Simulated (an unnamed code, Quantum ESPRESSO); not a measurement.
# Tuning the work function of Pt(100), part 2 of 7

Aim: how a monolayer of each of several elements shifts the work function of Pt(100).

Quantum ESPRESSO 7.5; plane-wave DFT, PBE, GBRV ultrasoft pseudopotentials; geometry by the unnamed code with PAW datasets.

So far. Step 2 (Geometry from the unnamed code, clean face): The relaxation lowers the energy by 3 meV an atom. Held were the atoms numbered 1, 2 and 3; the forces quoted are those on the free ones.

## (3) Ground state, clean face

The effective screening medium with bc1 puts vacuum on both sides and removes the images along the normal. The slab must sit about z = 0, symmetry is kept, and the .esm1 file holds the planar potential.

Level of this step: plane-wave DFT, PBE, GBRV ultrasoft pseudopotentials (Quantum ESPRESSO 7.5).

The input, clean.esm.in:

```
&control
  prefix = 'clean.esm'
  outdir = './out'
  pseudo_dir = './pseudo'
  calculation = 'scf'
  tprnfor = .true.
/
&system
  ibrav = 0
  nat = 5
  ntyp = 1
  ecutwfc = 40
  ecutrho = 200
  occupations = 'smearing'
  smearing = 'mv'
  degauss = 0.02
  assume_isolated = 'esm'
  esm_bc = 'bc1'
/
&electrons
  conv_thr = 1e-07
  mixing_beta = 0.4
  electron_maxstep = 120
  mixing_mode = 'local-TF'
/
ATOMIC_SPECIES
  Pt  195.0840  pt_pbe_v1.4.uspp.F.UPF
CELL_PARAMETERS angstrom
  2.77185858230000 0.00000000000000 0.00000000000000
  0.00000000000000 2.77185858230000 0.00000000000000
  0.00000000000000 0.00000000000000 23.84000000000000
ATOMIC_POSITIONS crystal
  Pt  0.000000000000 0.000000000000 -0.166070926412
  Pt  0.500000000000 0.500000000000 -0.083856161312
  Pt  0.000000000000 0.000000000000 -0.001641396212
  Pt  0.500000000000 0.500000000000 0.083013413335
  Pt  -0.000000000000 0.000000000000 0.166070926412
K_POINTS automatic
  10 10 1 0 0 0
```

Run with:

```
$ OMP_NUM_THREADS=1 mpirun -n 4 pw.x -nk 4 -in clean.esm.in > clean.esm.out
```

Log:

```text
Program PWSCF v.7.5 starts
[citation notice left out]

     Parallel version (MPI & OpenMP), running on       4 processor cores
     Number of MPI processes:                 4
     Threads/MPI process:                     1

     MPI processes distributed on     1 nodes
[...]
Current dimensions of program PWSCF are:
     Max number of different atomic species (ntypx) = 10
     Max number of k-points (npk) =  40000
     Max angular momentum in pseudopotentials (lmaxx) =  4
     Message from routine setup:
     using ibrav=0 with symmetry is DISCOURAGED, use correct ibrav instead

     K-points division:     npool     =       4
     Subspace diagonalization in iterative solution of the eigenvalue problem:
     a serial algorithm will be used

     G-vector sticks info
     --------------------
     sticks:   dense  smooth     PW     G-vecs:    dense   smooth      PW
     Sum         437     349    109                59119    42353    7667

     Using Slab Decomposition

     bravais-lattice index     =            0
     lattice parameter (alat)  =       5.2381  a.u.
     unit-cell volume          =    1236.0755 (a.u.)^3
     number of atoms/cell      =            5
     number of atomic types    =            1
     number of electrons       =        80.00
     number of Kohn-Sham states=           48
     kinetic-energy cutoff     =      40.0000  Ry
     charge density cutoff     =     200.0000  Ry
     scf convergence threshold =      1.0E-07
     mixing beta               =       0.4000
     number of iterations used =            8  local-TF  mixing
     Exchange-correlation=  SLA  PW   PBX  PBC
                           (   1   4   3   4   0   0   0)

     Effective Screening Medium Method
     =================================
     Boundary Conditions: Vacuum-Slab-Vacuum
     total charge in unit cell        =   0.0000
     grid points for fit at edges     =        4

     celldm(1)=   5.238054  celldm(2)=   0.000000  celldm(3)=   0.000000
     celldm(4)=   0.000000  celldm(5)=   0.000000  celldm(6)=   0.000000

     crystal axes: (cart. coord. in units of alat)
               a(1) = (   1.000000   0.000000   0.000000 )
               a(2) = (   0.000000   1.000000   0.000000 )
               a(3) = (   0.000000   0.000000   8.600727 )

     reciprocal axes: (cart. coord. in units 2 pi/alat)
               b(1) = (  1.000000  0.000000  0.000000 )
               b(2) = (  0.000000  1.000000  0.000000 )
               b(3) = (  0.000000  0.000000  0.116269 )

     PseudoPot. # 1 for Pt read from file:
     ./pseudo/pt_pbe_v1.4.uspp.F.UPF
     Pseudo is Ultrasoft + core correction, Zval = 16.0
     Generated by new atomic code, or converted to UPF format
     Using radial grid of  985 points,  6 beta functions with:
                l(1) =   0
                l(2) =   0
                l(3) =   1
                l(4) =   1
                l(5) =   2
                l(6) =   2
     Q(r) pseudized with  8 coefficients,  rinner =    1.300   1.300   1.300
                                                       1.300   1.300

     atomic species   valence    mass     pseudopotential
     Pt               16.00   195.08400     Pt( 1.00)

      8 Sym. Ops. (no inversion) found

   Cartesian axes

     site n.     atom                  positions (alat units)
         1        Pt     tau(   1) = (   0.0000000   0.0000000  -1.4283308  )
         2        Pt     tau(   2) = (   0.5000000   0.5000000  -0.7212240  )
         3        Pt     tau(   3) = (   0.0000000   0.0000000  -0.0141172  )
         4        Pt     tau(   4) = (   0.5000000   0.5000000   0.7139757  )
         5        Pt     tau(   5) = (   0.0000000   0.0000000   1.4283308  )

     number of k points=    21  Marzari-Vanderbilt smearing, width (Ry)=  0.0200
                       cart. coord. in units 2pi/alat
        k(    1) = (   0.0000000   0.0000000   0.0000000), wk =   0.0200000
        k(    2) = (   0.0000000   0.1000000   0.0000000), wk =   0.0800000
        k(    3) = (   0.0000000   0.2000000   0.0000000), wk =   0.0800000
        k(    4) = (   0.0000000   0.3000000   0.0000000), wk =   0.0800000
        k(    5) = (   0.0000000   0.4000000   0.0000000), wk =   0.0800000
        k(    6) = (   0.0000000  -0.5000000   0.0000000), wk =   0.0400000
        k(    7) = (   0.1000000   0.1000000   0.0000000), wk =   0.0800000
        k(    8) = (   0.1000000   0.2000000   0.0000000), wk =   0.1600000
        k(    9) = (   0.1000000   0.3000000   0.0000000), wk =   0.1600000
        k(   10) = (   0.1000000   0.4000000   0.0000000), wk =   0.1600000
[...]
k(   21) = (  -0.5000000  -0.5000000   0.0000000), wk =   0.0200000

     Dense  grid:    59119 G-vectors     FFT dimensions: (  24,  24, 216)

     Smooth grid:    42353 G-vectors     FFT dimensions: (  24,  24, 192)

     Initial potential from superposition of free atoms

     starting charge      77.4999, renormalised to      80.0000

     negative rho (up, down):  9.726E-01 0.000E+00
     Starting wfcs are   60 randomized atomic wfcs

     Self-consistent Calculation

     iteration #  1     ecut=    40.00 Ry     beta= 0.40
     Davidson diagonalization with overlap
     ethr =  1.00E-02,  avg # of iterations =  6.6

     negative rho (up, down):  9.314E-01 0.000E+00

     total energy              =   -1053.59979155 Ry
     estimated scf accuracy    <       8.82233975 Ry

     iteration #  2     ecut=    40.00 Ry     beta= 0.40
[...]
negative rho (up, down):  9.172E-01 0.000E+00

[...]
total energy              =   -1053.16502200 Ry
     estimated scf accuracy    <       2.55746867 Ry

     iteration #  3     ecut=    40.00 Ry     beta= 0.40
[...]
negative rho (up, down):  9.190E-01 0.000E+00

[...]
total energy              =   -1053.15020420 Ry
     estimated scf accuracy    <       0.84701654 Ry

     iteration #  4     ecut=    40.00 Ry     beta= 0.40
[...]
negative rho (up, down):  9.331E-01 0.000E+00

[...]
total energy              =   -1053.15348178 Ry
     estimated scf accuracy    <       0.14211307 Ry

     iteration #  5     ecut=    40.00 Ry     beta= 0.40
[...]
negative rho (up, down):  9.126E-01 0.000E+00

[...]
total energy              =   -1053.33532793 Ry
     estimated scf accuracy    <       0.00957705 Ry

     iteration # 12     ecut=    40.00 Ry     beta= 0.40
[...]
c_bands:  1 eigenvalues not converged
[...]
negative rho (up, down):  9.172E-01 0.000E+00

[...]
total energy              =   -1053.33424247 Ry
     estimated scf accuracy    <       0.01135267 Ry

     iteration # 13     ecut=    40.00 Ry     beta= 0.40
[...]
negative rho (up, down):  9.101E-01 0.000E+00

[...]
total energy              =   -1053.33939166 Ry
     estimated scf accuracy    <       0.00915331 Ry

     iteration # 14     ecut=    40.00 Ry     beta= 0.40
[...]
c_bands:  1 eigenvalues not converged
[...]
negative rho (up, down):  9.064E-01 0.000E+00

[...]
total energy              =   -1053.34163927 Ry
     estimated scf accuracy    <       0.00342244 Ry

[...]
iteration # 19     ecut=    40.00 Ry     beta= 0.40
[...]
negative rho (up, down):  9.058E-01 0.000E+00

[...]
total energy              =   -1053.34197632 Ry
     estimated scf accuracy    <       0.00001871 Ry

     iteration # 20     ecut=    40.00 Ry     beta= 0.40
[...]
negative rho (up, down):  9.057E-01 0.000E+00

[...]
total energy              =   -1053.34209443 Ry
     estimated scf accuracy    <       0.00001134 Ry

     iteration # 21     ecut=    40.00 Ry     beta= 0.40
[...]
negative rho (up, down):  9.056E-01 0.000E+00

[...]
total energy              =   -1053.34220722 Ry
     estimated scf accuracy    <       0.00000059 Ry

     iteration # 22     ecut=    40.00 Ry     beta= 0.40
[...]
c_bands:  1 eigenvalues not converged
     c_bands:  1 eigenvalues not converged
[...]
negative rho (up, down):  9.056E-01 0.000E+00

[...]
total energy              =   -1053.34219315 Ry
     estimated scf accuracy    <       0.00000402 Ry

     iteration # 23     ecut=    40.00 Ry     beta= 0.40
[...]
negative rho (up, down):  9.055E-01 0.000E+00

[...]
total energy              =   -1053.34224936 Ry
     estimated scf accuracy    <       0.00000231 Ry

     iteration # 24     ecut=    40.00 Ry     beta= 0.40
[...]
negative rho (up, down):  9.055E-01 0.000E+00

[...]
total energy              =   -1053.34220906 Ry
     estimated scf accuracy    <       0.00000126 Ry

     iteration # 25     ecut=    40.00 Ry     beta= 0.40
[...]
negative rho (up, down):  9.055E-01 0.000E+00

[...]
total energy              =   -1053.34223685 Ry
     estimated scf accuracy    <       0.00000076 Ry

     iteration # 26     ecut=    40.00 Ry     beta= 0.40
[...]
negative rho (up, down):  9.055E-01 0.000E+00

[...]
End of self-consistent calculation

          k = 0.0000 0.0000 0.0000 (  5347 PWs)   bands (ev):

   -58.6810 -58.5097 -58.4392 -58.4392 -58.3704 -58.3552 -58.3552 -58.2872
   -58.2872 -57.7557 -57.7557 -57.7254 -57.7254 -57.6697 -57.6340 -15.3389
   -14.0489 -12.7165 -12.1813 -12.0293 -11.8990 -11.4220 -10.6542  -9.9012
    -9.5730  -9.1300  -9.1300  -8.3584  -8.3162  -8.3162  -7.9566  -7.4599
    -7.2682  -7.2122  -7.2122  -7.1102  -6.6741  -6.1919  -6.0528  -6.0528
    -5.6708  -5.5775  -5.3989  -5.3989  -5.0467  -3.8614  -0.6974  -0.1738

          k = 0.0000 0.1000 0.0000 (  5305 PWs)   bands (ev):

   -58.6744 -58.5259 -58.4455 -58.4346 -58.4007 -58.3541 -58.3530 -58.3098
   -58.2865 -57.7789 -57.7541 -57.7486 -57.7238 -57.6676 -57.6320 -15.0822
   -13.8252 -12.5237 -12.0012 -11.8515 -11.7114 -11.2568 -10.5376  -9.8388
    -9.4415  -9.1946  -9.0711  -8.8614  -8.3713  -8.3663  -7.8527  -7.6338
    -7.4970  -7.4561  -7.1717  -6.6742  -6.6344  -6.6084  -6.5727  -5.8801
    -5.8767  -5.8342  -5.6859  -5.3568  -4.2123  -2.8027  -0.5040   0.0482

          k = 0.0000 0.2000 0.0000 (  5299 PWs)   bands (ev):

   -58.6600 -58.5758 -58.4709 -58.4483 -58.4217 -58.3804 -58.3520 -58.3481
   -58.2848 -57.8390 -57.8087 -57.7499 -57.7195 -57.6627 -57.6271 -14.3759
   -13.2875 -12.1992 -11.6767 -11.4628 -11.2468 -10.5863 -10.0016  -9.7507
    -9.2506  -9.1641  -9.1240  -8.9837  -8.9360  -8.5588  -8.0469  -7.9522
    -7.8026  -7.4902  -7.2406  -7.0924  -7.0378  -6.7198  -6.6516  -6.1936
    -5.9689  -5.5531  -5.4639  -5.1521  -2.9812  -1.1703   0.0739   0.7288

          k = 0.0000 0.3000 0.0000 (  5282 PWs)   bands (ev):

   -58.6589 -58.6411 -58.5204 -58.4925 -58.4124 -58.4036 -58.3722 -58.3515
   -58.2825 -57.9115 -57.8811 -57.7446 -57.7143 -57.6572 -57.6217 -13.4318
   -12.8139 -12.1056 -11.4022 -11.3116 -10.4651  -9.9050  -9.7299  -9.3699
    -9.1602  -9.1471  -8.9119  -8.8410  -8.8256  -8.7866  -8.2375  -8.1174
    -8.0503  -8.0047  -7.3215  -7.0394  -6.7204  -6.5759  -6.3731  -6.1817
    -5.8573  -5.7473  -5.5579  -4.2172  -1.7816  -0.0871   0.3283   1.0694

          k = 0.0000 0.4000 0.0000 (  5276 PWs)   bands (ev):

   -58.6946 -58.6863 -58.5639 -58.5099 -58.4199 -58.3962 -58.3844 -58.3560
   -58.2805 -57.9687 -57.9380 -57.7404 -57.7100 -57.6531 -57.6177 -12.7289
   -12.6407 -12.0422 -11.4496 -10.9885 -10.0365  -9.8114  -9.6933  -9.4708
    -9.1209  -9.0902  -9.0874  -9.0058  -8.5856  -8.3977  -8.3952  -8.2833
    -7.6207  -7.2019  -7.0820  -6.7046  -6.2361  -6.1608  -5.7800  -5.7413
    -5.7303  -5.7019  -5.3247  -3.4224  -2.0523  -0.9225  -0.8702   1.2767

          k = 0.0000-0.5000 0.0000 (  5266 PWs)   bands (ev):

   -58.7135 -58.7044 -58.5862 -58.5018 -58.4241 -58.4068 -58.3703 -58.3645
   -58.2797 -57.9901 -57.9593 -57.7388 -57.7084 -57.6516 -57.6163 -12.6294
   -12.6041 -11.8608 -11.5175 -10.8098  -9.8605  -9.7786  -9.7387  -9.5112
    -9.3475  -9.1871  -9.1788  -8.9749  -8.5367  -8.4609  -8.3064  -8.0221
    -7.7429  -6.9277  -6.7690  -6.4479  -6.0385  -5.8856  -5.8761  -5.6901
    -5.2998  -4.3802  -4.0363  -3.8112  -3.7703  -1.3797  -1.3192   1.0271

[...]
the Fermi energy is    -5.7052 ev

!    total energy              =   -1053.34223125 Ry
     estimated scf accuracy    <       0.00000002 Ry
     smearing contrib. (-TS)   =       0.00048409 Ry
     internal energy E=F+TS    =   -1053.34271534 Ry

     The total energy is F=E-TS. E is the sum of the following terms:
     one-electron contribution =   17979.21538972 Ry
     hartree contribution      =   -8998.99375044 Ry
     xc contribution           =    -284.34389397 Ry
     ewald contribution        =   -9749.22046065 Ry

     convergence has been achieved in  26 iterations

     negative rho (up, down):  9.055E-01 0.000E+00

     Forces acting on atoms (cartesian axes, Ry/au):

     atom    1 type  1   force =     0.00000000    0.00000000   -0.00437226
     atom    2 type  1   force =     0.00000000    0.00000000   -0.00819731
     atom    3 type  1   force =     0.00000000    0.00000000    0.01464200
     atom    4 type  1   force =     0.00000000    0.00000000   -0.00102057
     atom    5 type  1   force =     0.00000000    0.00000000   -0.00118129

     Total force =     0.017411     Total SCF correction =     0.001094

[...]
=------------------------------------------------------------------------------=
   JOB DONE.
=------------------------------------------------------------------------------=
[...]
```

Read from the output:

```
free energy                                                    : -14331.4512 eV
Fermi energy                                                   : -5.705 eV
vacuum line at the lower end of the cell, over the Fermi level : 5.700 eV
vacuum line at the upper end of the cell, over the Fermi level : 5.711 eV
```

The potential energy, planar mean oscillates, so the rows of the table below give means over windows of 1.99 Å about each position, cut where the curve ends. Its maxima inside the range that stand out by 2 % of the span (Å: eV): -3.0: -2.31, -1.0: -2.65, 1.0: -1.97, 3.0: -2.04. Its minima: -4.0: -20.9, -2.0: -21.3, 0.0: -21.3, 2.0: -21.3, 4.0: -20.9.

Electrostatic potential energy of an electron; zero at the Fermi level. Potential energy, planar mean against z; means over each step:

| z (Å) | potential energy, planar mean (eV) |
| --- | --- |
| -10.93 | 5.70 |
| -8.94 | 5.70 |
| -6.95 | 5.65 |
| -4.96 | -3.19 |
| -2.96 | -12.3 |
| -0.97 | -12.5 |
| 1.02 | -11.7 |
| 3.01 | -12.0 |
| 5.00 | -2.65 |
| 6.99 | 5.67 |
| 8.98 | 5.71 |
| 10.96 | 5.71 |

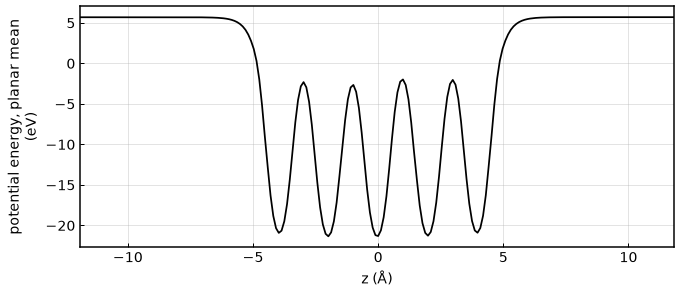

Potential energy, planar mean, plotted against z.

The vacuum levels are read from the outermost 0.7 Å of the cell on either side.

The run needed 26 iterations to bring the estimated error under 1e-07 Ry; the largest force on any atom, held or free, is 0.38 eV/Å.

Inside the slab this potential holds the local part of the pseudopotentials, which can be repulsive at the nuclei; only its value in the vacuum has a meaning of its own.

(Continued in part 3 of 7.)

[Logs are printed without paths, hosts, clocks, repeated set-up lines and the standing remarks that a program may print on its own settings, such as how far it seeks lower states.]

[Hosts, paths, dates, database ids (printed as entryN), source tags and the programs' standing remarks are cut or masked in the printed files.]

[Maps of the electrostatic potential energy from the unnamed code leave out the sawtooth potential of an applied field or a dipole correction, so their vacuum need not be flat; planar profiles and work functions include it.]
